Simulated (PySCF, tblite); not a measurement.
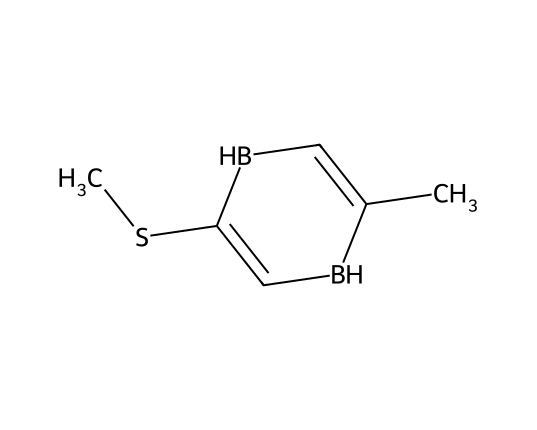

Give its SMILES.

CSC1=CBC(C)=CB1

What is the molecular formula?

C6H10B2S.

More results for the same structure follow; atom numbers are the same in all pictures, views and colours differ. The computed structure is the end point of a GFN2-xTB optimisation. A GFN2-xTB frequency run at this geometry shows a minimum.

### Dipole moment

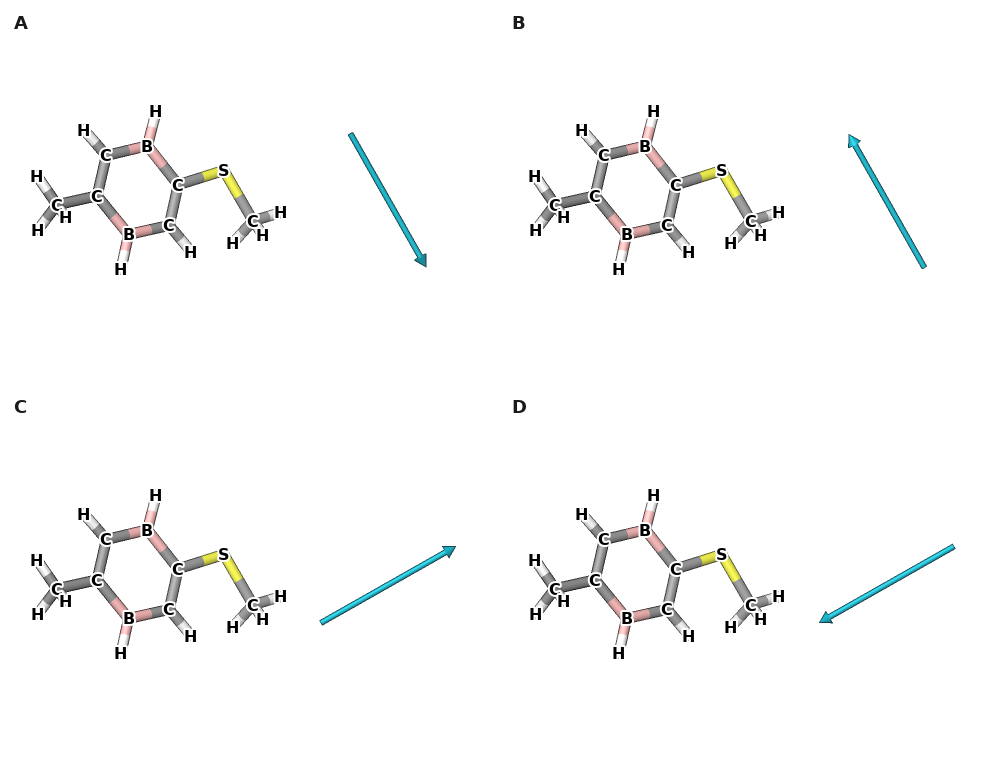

The same molecule four times, each with an arrow. A GFN2-xTB frequency run at this geometry shows a minimum. Method: PBE0/pcSseg-1, gas phase (PySCF 2.14.0).

Which arrow points along the dipole moment, from the negative to the positive end?

A. The dipole moment is 1.39 D.

### Quadrupole coupling

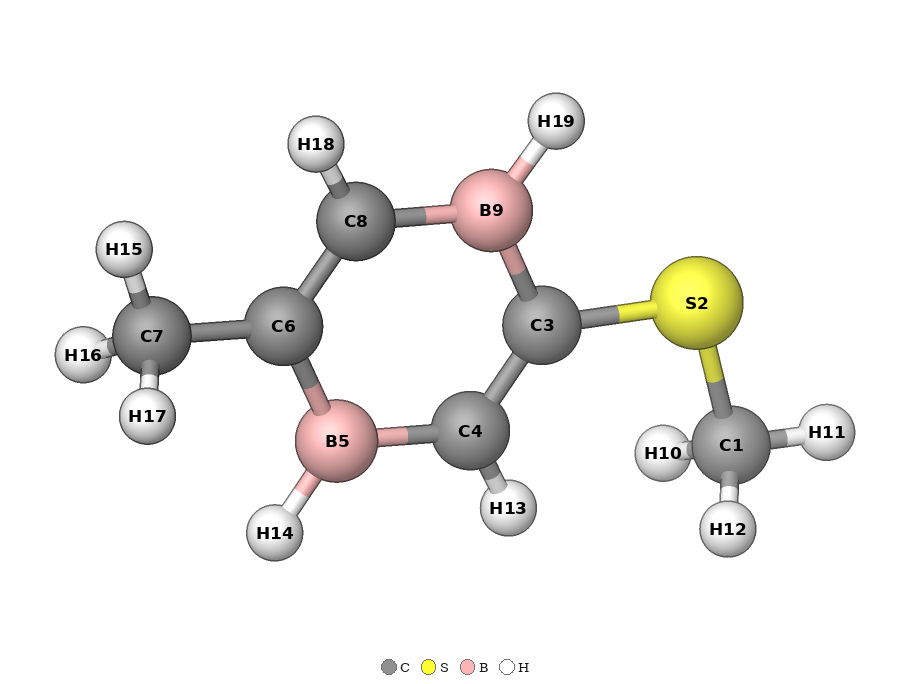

A GFN2-xTB frequency run at this geometry shows a minimum. Electric field gradients from the ground-state density, PBE0/pcSseg-1 (PySCF 2.14.0), non-relativistic apart from any core potentials.

Give the largest field-gradient component, the quadrupole coupling constant and the asymmetry for 33S at S2 (Q = −67.81 mb), 11B at B5 (Q = 40.59 mb), 11B at B9 (Q = 40.59 mb), 2H at H10 (Q = 2.86 mb), 2H at H11 (Q = 2.86 mb), 2H at H12 (Q = 2.86 mb), 2H at H13 (Q = 2.86 mb).

```
atom  V_zz (a.u.)  e²qQ/h (MHz)     η
  S2        2.115         −33.7  0.89
  B5        0.544          5.19  0.05
  B9        0.569          5.43  0.14
 H10        0.313         0.211  0.02
 H11        0.317         0.213  0.04
 H12        0.314         0.211  0.02
 H13        0.324         0.217  0.06
```

### Charges

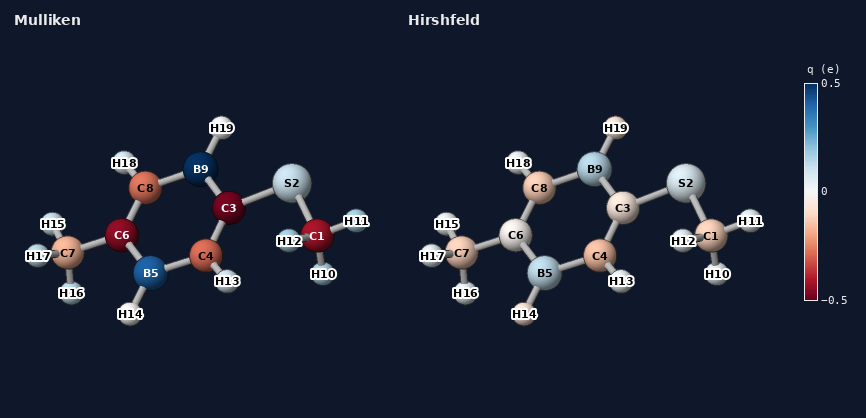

Atomic charges of one calculation by 2 schemes, on one colour scale. A GFN2-xTB frequency run at this geometry shows a minimum. Level of theory: PBE0/pcSseg-1 (PySCF 2.14.0).

Which scheme gives the most polar picture (largest mean size of the charges)?

The Mulliken charges are the largest in size here.

On which atom do the schemes disagree most?

On C3 (from −0.48 to −0.06 e); C6 (from −0.44 to −0.02 e).

List the charges (e), one line for each set of equivalent atoms. Atoms whose distances differ by more than 0.02 Å in this geometry are listed apart.

```
atom  Mulliken  Hirshfeld
  C1     −0.41      −0.11
  S2      0.11       0.07
  C3     −0.48      −0.06
  C4     −0.28      −0.15
  B5      0.41       0.13
  C6     −0.44      −0.02
  C7     −0.17      −0.12
  C8     −0.27      −0.12
  B9      0.49       0.14
 H10      0.16       0.05
 H11      0.16       0.06
 H12      0.16       0.05
 H13      0.09       0.03
 H14      0.00      −0.07
 H15      0.11       0.04
 H16      0.13       0.05
 H17      0.13       0.05
 H18      0.08       0.03
 H19      0.00      −0.06
```

### Ring current

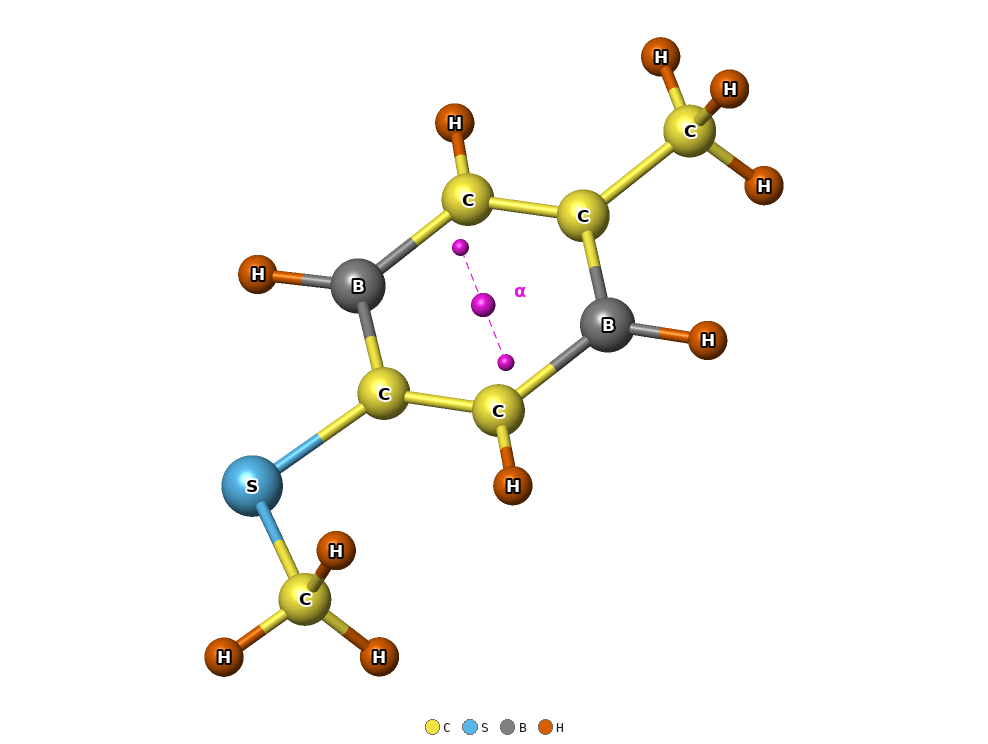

The small points mark where nucleus-independent chemical shifts (NICS) were computed: at the centre of each lettered ring and 1 Å above and below it. A GFN2-xTB frequency run at this geometry shows a minimum. Method: GIAO PBE0/pcSseg-1 NMR shielding, non-relativistic, gas phase (PySCF 2.14.0).

Give NICS(0), NICS(1) and the out-of-plane component NICS(1)zz for each ring (means of the two sides).

| ring | members | NICS(0) | NICS(1) | NICS(1)zz |
| --- | --- | --- | --- | --- |
| α | C4B2 | 11.0 | 3.6 | 17.2 |

Values in ppm.

What do the values say about the ring currents?

Ring α: paratropic, as in an antiaromatic ring. NICS is one index among several.

Mulliken values depend strongly on the basis set and can even reverse the polarity of a bond. The geometry is semi-empirical. Around B such bond lengths and angles can be off by a tenth of an ångström or more and by several degrees, and values that hang on the shape move with them.

Wall times with 19 atoms in the input: PBE0/pcSseg-1 NMR shielding in PySCF, 42 s, on one thread of Arm Neoverse V2. The hosts were shared, so the times are rough.
